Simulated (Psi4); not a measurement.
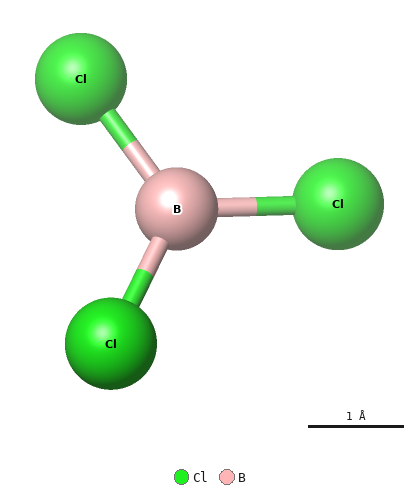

The starting structure (ball-and-stick view, seen at a tilt).

# Geometry relaxation, with input and output: BCl3 (part 1 of 4)

- system: BCl3
- method: PBE0/def2-SVP, RKS (Psi4 1.11)

The geometry comes from this level: PBE0-D4/def2-TZVP.

## Input (input.inp)
```
memory 1.6 GB

molecule molecule1 {
  0 1
  Cl    -0.257920     0.516440     1.638340
  B      0.000000     0.000000    -0.000010
  Cl     0.942010    -1.423060    -0.324000
  Cl    -0.684100     0.906610    -1.314320
  symmetry c1
}

set puream true
set scf_type pk
set dft_radial_points 99
set dft_spherical_points 590
set g_convergence gau_tight
set geom_maxiter 50

energy_value, wavefunction = optimize('pbe0/def2-SVP', return_wfn=True)
```

Command:
```bash
psi4 -i input.inp -o input.out -n 1
```

## The program's output
```
Psi4 1.11 release

gradient() will perform analytic gradient computation.

   => Loading Basis Set <=

    Name: DEF2-SVP
    Role: ORBITAL
    Keyword: BASIS

         ---------------------------------------------------------
                                   SCF
                              RKS Reference
                        1 Threads,   1525 MiB Core
         ---------------------------------------------------------

  ==> Geometry <==

    Molecular point group: c1
    Full point group: C1

    Geometry (in Angstrom), charge = 0, multiplicity = 1:

       Center              X                  Y                   Z               Mass
    ------------   -----------------  -----------------  -----------------  -----------------
         CL          -0.257916983256     0.516443016744     1.638334916278    34.968852682000
         B            0.000003016744     0.000003016744    -0.000015083722    11.009305360000
         CL           0.942013016744    -1.423056983256    -0.324005083722    34.968852682000
         CL          -0.684096983256     0.906613016744    -1.314325083722    34.968852682000

  Running in c1 symmetry.

  Rotational constants: A =      0.10651  B =      0.10651  C =      0.05325 [cm^-1]
  Rotational constants: A =   3193.14334  B =   3193.02928  C =   1596.54315 [MHz]
  Nuclear repulsion =  230.173161754506793

  Charge       = 0
  Multiplicity = 1
  Electrons    = 56
  Nalpha       = 28
  Nbeta        = 28

  ==> Algorithm <==

  SCF Algorithm Type is PK.
  DIIS enabled.
  MOM disabled.
  Fractional occupation disabled.
  Guess Type is SAD.
  Energy threshold   = 1.00e-08
  Density threshold  = 1.00e-08
  Integral threshold = 1.00e-12

  ==> Primary Basis <==

  Basis Set: DEF2-SVP
    Blend: DEF2-SVP
    Number of shells: 30
    Number of basis functions: 68
    Number of Cartesian functions: 72
    Spherical Harmonics?: true
    Max angular momentum: 2

  ==> DFT Potential <==

   => LibXC <=

    Version 7.1.2

   => Composite Functional: PBE0 <=

    PBE0 Hyb-GGA Exchange-Correlation Functional

    Deriv               =              1
    GGA                 =           TRUE
    Meta                =          FALSE

    Exchange Hybrid     =           TRUE
    MP2 Hybrid          =          FALSE

   => Exchange Functionals <=

    0.7500   Perdew, Burke & Ernzerhof

   => Exact (HF) Exchange <=

    0.2500               HF

   => Correlation Functionals <=

    1.0000   Perdew, Burke & Ernzerhof

   => LibXC Density Thresholds  <==

    XC_HYB_GGA_XC_PBEH:  1.00E-15

   => Molecular Quadrature <=

    Radial Scheme          =       TREUTLER
    Pruning Scheme         =           NONE
    Nuclear Scheme         =       TREUTLER

    Blocking Scheme        =         OCTREE
    BS radius alpha        =              1
    Pruning alpha          =              1
    Radial Points          =             99
    Spherical Points       =            590
    Total Points           =         216354
    Total Blocks           =           1681
    Max Points             =            256
    Max Functions          =             62
    Weights Tolerance      =       1.00E-15

  ==> Integral Setup <==

  Using in-core PK algorithm.
   Calculation information:
      Number of atoms:                   4
      Number of AO shells:              30
      Number of primitives:             66
      Number of atomic orbitals:        72
      Number of basis functions:        68

      Integral cutoff                 1.00e-12
      Number of threads:                 1

  Performing in-core PK
  Using 5506062 doubles for integral storage.
  We computed 91936 shell quartets total.
  Whereas there are 108345 unique shell quartets.

  ==> DiskJK: Disk-Based J/K Matrices <==

    J tasked:                  Yes
    K tasked:                  Yes
    wK tasked:                  No
    Memory [MiB]:              815
    Schwarz Cutoff:          1E-12

  Cached 100.0% of DFT collocation blocks in 0.321 [GiB].

  Minimum eigenvalue in the overlap matrix is 1.7424871439E-02.
  Reciprocal condition number of the overlap matrix is 4.7712217704E-03.
    Using symmetric orthogonalization.

  ==> Pre-Iterations <==

  SCF Guess: Superposition of Atomic Densities via on-the-fly atomic UHF (no occupation information).

   -------------------------
    Irrep   Nso     Nmo
   -------------------------
     A         68      68
   -------------------------
    Total      68      68
   -------------------------

  ==> Iterations <==

                        Total Energy        Delta E     RMS |[F,P]|

   @RKS iter SAD: -1404.64663350687238   -1.40465e+03   0.00000e+00
   @RKS iter   1: -1404.61287538907254    3.37581e-02   3.48836e-03 DIIS/ADIIS
   @RKS iter   2: -1404.62712730819931   -1.42519e-02   2.34917e-03 DIIS/ADIIS
   @RKS iter   3: -1404.63903345811218   -1.19061e-02   6.73345e-04 DIIS/ADIIS
   @RKS iter   4: -1404.64017905927790   -1.14560e-03   5.06212e-05 DIIS
   @RKS iter   5: -1404.64018596455890   -6.90528e-06   5.02773e-06 DIIS
   @RKS iter   6: -1404.64018604719331   -8.26344e-08   6.25860e-07 DIIS
   @RKS iter   7: -1404.64018604840999   -1.21668e-09   1.62802e-08 DIIS
   @RKS iter   8: -1404.64018604841203   -2.04636e-12   6.80581e-09 DIIS
  Energy and wave function converged.

  ==> Post-Iterations <==

   Electrons on quadrature grid:
      Ntotal   =   56.0000003333 ; deviation = 3.333e-07

    Orbital Energies [Eh]
    ---------------------

    Doubly Occupied:

       1A   -101.703477     2A   -101.703474     3A   -101.703400
       4A     -9.556111     5A     -9.556108     6A     -9.556066
       7A     -7.294908     8A     -7.294905     9A     -7.294870
      10A     -7.289660    11A     -7.289643    12A     -7.289641
      13A     -7.287724    14A     -7.287721    15A     -7.287717
      16A     -6.933774    17A     -0.918056    18A     -0.867013
      19A     -0.867008    20A     -0.542304    21A     -0.472176
      22A     -0.472173    23A     -0.424985    24A     -0.363509
      25A     -0.363507    26A     -0.357349    27A     -0.357346
      28A     -0.328552

    Virtual:

      29A     -0.049593    30A      0.072696    31A      0.142462
      32A      0.155692    33A      0.155700    34A      0.239813
      35A      0.239816    36A      0.292838    37A      0.591799
      38A      0.591801    39A      0.592493    40A      0.592498
      41A      0.599711    42A      0.669903    43A      0.669908
      44A      0.725357    45A      0.751626    46A      0.753997
      47A      0.754000    48A      0.759104    49A      0.759107
      50A      0.760676    51A      0.774221    52A      0.803575
      53A      0.891070    54A      0.891073    55A      0.902470
      56A      0.902476    57A      1.018654    58A      1.071239
      59A      1.077817    60A      1.077827    61A      1.154385
      62A      1.323814    63A      1.323825    64A      1.395079
      65A      1.395085    66A      1.512725    67A      1.681608
      68A      1.681617

    Final Occupation by Irrep:
              A
    DOCC [    28 ]
    NA   [    28 ]
    NB   [    28 ]

  @RKS Final Energy: -1404.64018604841203

   => Energetics <=

    Nuclear Repulsion Energy =            230.1731617545067934
    One-Electron Energy =               -2397.1148659865061745
    Two-Electron Energy =                 829.0321229215041967
    DFT Exchange-Correlation Energy =     -66.7306047379169911
    Empirical Dispersion Energy =           0.0000000000000000
    VV10 Nonlocal Energy =                  0.0000000000000000
    Total Energy =                      -1404.6401860484120334

Computation Completed

Properties will be evaluated at   0.000000,   0.000000,   0.000000 [a0]

Properties computed using the SCF density matrix

 Multipole Moments:

 ------------------------------------------------------------------------------------
     Multipole            Electronic (a.u.)      Nuclear  (a.u.)        Total (a.u.)
 ------------------------------------------------------------------------------------

 L = 1.  Multiply by 2.5417464519 to convert [e a0] to [Debye]
 Dipole X            :         -0.0000185           -0.0000020           -0.0000205
 Dipole Y            :          0.0000338           -0.0000020            0.0000318
 Dipole Z            :         -0.0000532            0.0000100           -0.0000432
 Magnitude           :                                                    0.0000574

 ------------------------------------------------------------------------------------

	total time  =          5 seconds =       0.08 minutes

         ------------------------------------------------------------
                                   SCF GRAD
         ------------------------------------------------------------

  ==> Geometry <==

    Molecular point group: c1
    Full point group: C1

    Geometry (in Angstrom), charge = 0, multiplicity = 1:

       Center              X                  Y                   Z               Mass
    ------------   -----------------  -----------------  -----------------  -----------------
         CL          -0.257916983256     0.516443016744     1.638334916278    34.968852682000
         B            0.000003016744     0.000003016744    -0.000015083722    11.009305360000
         CL           0.942013016744    -1.423056983256    -0.324005083722    34.968852682000
         CL          -0.684096983256     0.906613016744    -1.314325083722    34.968852682000

  Nuclear repulsion =  230.173161754506793

  ==> Basis Set <==

  Basis Set: DEF2-SVP
    Blend: DEF2-SVP
    Number of shells: 30
    Number of basis functions: 68
    Number of Cartesian functions: 72
    Spherical Harmonics?: true
    Max angular momentum: 2

  ==> DirectJKGrad: Integral-Direct SCF Gradients <==

    Gradient:                    1
    J tasked:                  Yes
    K tasked:                  Yes
    wK tasked:                  No
    Integrals threads:           1
    Schwarz Cutoff:          1E-12

   => Molecular Quadrature <=

    Radial Scheme          =       TREUTLER
    Pruning Scheme         =           NONE
    Nuclear Scheme         =       TREUTLER

    Blocking Scheme        =         OCTREE
    BS radius alpha        =              1
    Pruning alpha          =              1
    Radial Points          =             99
    Spherical Points       =            590
    Total Points           =         216354
    Total Blocks           =           1681
    Max Points             =            256
    Max Functions          =             62
    Weights Tolerance      =       1.00E-15

  -Total Gradient:
     Atom            X                  Y                   Z
    ------   -----------------  -----------------  -----------------
       1        0.000435998281    -0.000874162438    -0.002777844480
       2       -0.000003965782     0.000006614037    -0.000007715225
       3       -0.001593016825     0.002406201522     0.000549867553
       4        0.001161084519    -0.001538504085     0.002239317386

	total time  =          2 seconds =       0.03 minutes

    			-----------------------------------------

    			 OPTKING 3.0: for geometry optimizations

    			        with contributions from

    			-----------------------------------------

	                            ===> Fragment 1 <==

	 Z (Atomic Numbers)          Masses                          Geom
	      17.000000            34.968853         -0.48739246  0.97593586  3.09600429
	       5.000000            11.009305          0.00000570  0.00000570 -0.00002850
	      17.000000            34.968853          1.78014661 -2.68918796 -0.61228087
	      17.000000            34.968853         -1.29275594  1.71325030 -2.48371445

	 - Coordinate -           - BOHR/RAD -       - ANG/DEG -
	 R(1,2)           =         3.282593           1.737073
	 R(2,3)           =         3.282608           1.737081
	 R(2,4)           =         3.282550           1.737051
	 B(1,2,3)         =         2.094387         119.999526
	 B(1,2,4)         =         2.094378         119.999009
	 B(3,2,4)         =         2.094421         120.001465
	 O(1,2,3,4)       =        -0.000009          -0.000533
	 O(3,2,1,4)       =         0.000009           0.000533
	 O(4,2,1,3)       =        -0.000009          -0.000533

	        --- Internal Coordinate Step in ANG or DEG, aJ/ANG or AJ/DEG ---
	-------------------------------------------------------------------------------
	           Coordinate      Previous         Force          Change          New
	           ----------      --------        ------          ------        ------
	               R(1,2)       1.73707        0.02427        0.00490       1.74198
	               R(2,3)       1.73708        0.02420        0.00489       1.74197
	               R(2,4)       1.73705        0.02434        0.00492       1.74197
	             B(1,2,3)     119.99953       -0.00000       -0.00026     119.99926
	             B(1,2,4)     119.99901        0.00000        0.00183     120.00084
	             B(3,2,4)     120.00147       -0.00000       -0.00157     119.99990
	           O(1,2,3,4)      -0.00053        0.00000        0.01527       0.01473
	           O(3,2,1,4)       0.00053       -0.00000       -0.01527      -0.01473
	           O(4,2,1,3)      -0.00053        0.00000        0.01527       0.01473
	-------------------------------------------------------------------------------

	                                 ==> Convergence Check <==

	Measures of convergence in internal coordinates in au.

	Criteria marked as inactive (o), active & met (*), and active & unmet ( ).

	----------------------------------------------------------------------------------------------~
	   Step    Total Energy     Delta E     Max Force     RMS Force      Max Disp      RMS Disp   ~
	----------------------------------------------------------------------------------------------~
	  Convergence Criteria              o    1.50e-05 *    1.00e-05 *    6.00e-05 *    4.00e-05 *~
	----------------------------------------------------------------------------------------------~
	     1   -1404.64018605   -1.40e+03 o    2.95e-03      1.70e-03      9.29e-03      5.35e-03    ~
	----------------------------------------------------------------------------------------------

Next Geometry in Ang
	Fragment 1 (Ang)

	   Cl  -0.2586043569   0.5179110062   1.6429746855
	    B  -0.0000957565  -0.0000570909  -0.0000007023
	   Cl   0.9446928978  -1.4270358070  -0.3249230257
	   Cl  -0.6859907174   0.9091839588  -1.3180612924

    Structure for next step:
    Molecular point group: c1
    Full point group: C1

    Geometry (in Angstrom), charge = 0, multiplicity = 1:

    CL          -0.258624773074     0.517898582050     1.642977658081
    B           -0.000116172692    -0.000069515054     0.000002270276
    CL           0.944672481565    -1.427048231154    -0.324920053079
    CL          -0.686011133638     0.909171534651    -1.318058319758

gradient() will perform analytic gradient computation.

  ==> Geometry <==

    Molecular point group: c1
    Full point group: C1

    Geometry (in Angstrom), charge = 0, multiplicity = 1:

       Center              X                  Y                   Z               Mass
    ------------   -----------------  -----------------  -----------------  -----------------
         CL          -0.258624773074     0.517898582050     1.642977658081    34.968852682000
         B           -0.000116172692    -0.000069515054     0.000002270276    11.009305360000
         CL           0.944672481565    -1.427048231154    -0.324920053079    34.968852682000
         CL          -0.686011133638     0.909171534651    -1.318058319758    34.968852682000

  Running in c1 symmetry.

  Rotational constants: A =      0.10591  B =      0.10591  C =      0.05296 [cm^-1]
  Rotational constants: A =   3175.15934  B =   3175.10424  C =   1587.56590 [MHz]
  Nuclear repulsion =  229.525125100443177

  Charge       = 0
  Multiplicity = 1
  Electrons    = 56
  Nalpha       = 28
  Nbeta        = 28

  ==> Algorithm <==

  SCF Algorithm Type is PK.
  DIIS enabled.
  MOM disabled.
  Fractional occupation disabled.
  Guess Type is READ.
  Energy threshold   = 1.00e-08
  Density threshold  = 1.00e-08
  Integral threshold = 1.00e-12

   => Molecular Quadrature <=

    Radial Scheme          =       TREUTLER
    Pruning Scheme         =           NONE
    Nuclear Scheme         =       TREUTLER

    Blocking Scheme        =         OCTREE
    BS radius alpha        =              1
    Pruning alpha          =              1
    Radial Points          =             99
    Spherical Points       =            590
    Total Points           =         216300
    Total Blocks           =           1678
    Max Points             =            256
    Max Functions          =             62
    Weights Tolerance      =       1.00E-15

   => Loading Basis Set <=

    Name: DEF2-SVP
    Role: ORBITAL
    Keyword: BASIS

  Reading orbitals from file scr/input.molecule1.55600.180.npy, no projection.

  ==> Integral Setup <==

  Using in-core PK algorithm.
   Calculation information:
      Number of atoms:                   4
      Number of AO shells:              30
      Number of primitives:             66
      Number of atomic orbitals:        72
      Number of basis functions:        68

      Integral cutoff                 1.00e-12
      Number of threads:                 1

  Performing in-core PK
  Using 5506062 doubles for integral storage.
  We computed 91837 shell quartets total.
  Whereas there are 108345 unique shell quartets.

  ==> DiskJK: Disk-Based J/K Matrices <==

    J tasked:                  Yes
    K tasked:                  Yes
    wK tasked:                  No
    Memory [MiB]:              815
    Schwarz Cutoff:          1E-12

  Cached 100.0% of DFT collocation blocks in 0.321 [GiB].

  Minimum eigenvalue in the overlap matrix is 1.7586210229E-02.
  Reciprocal condition number of the overlap matrix is 4.8283649638E-03.
    Using symmetric orthogonalization.

  ==> Pre-Iterations <==

  SCF Guess: Orbitals guess was supplied from a previous computation.
```

Time and hardware: the Psi4 run behind this (4 atoms in its input) took 33 s on one thread of Intel Xeon at 2.7 GHz. The host was shared, so the time is rough.
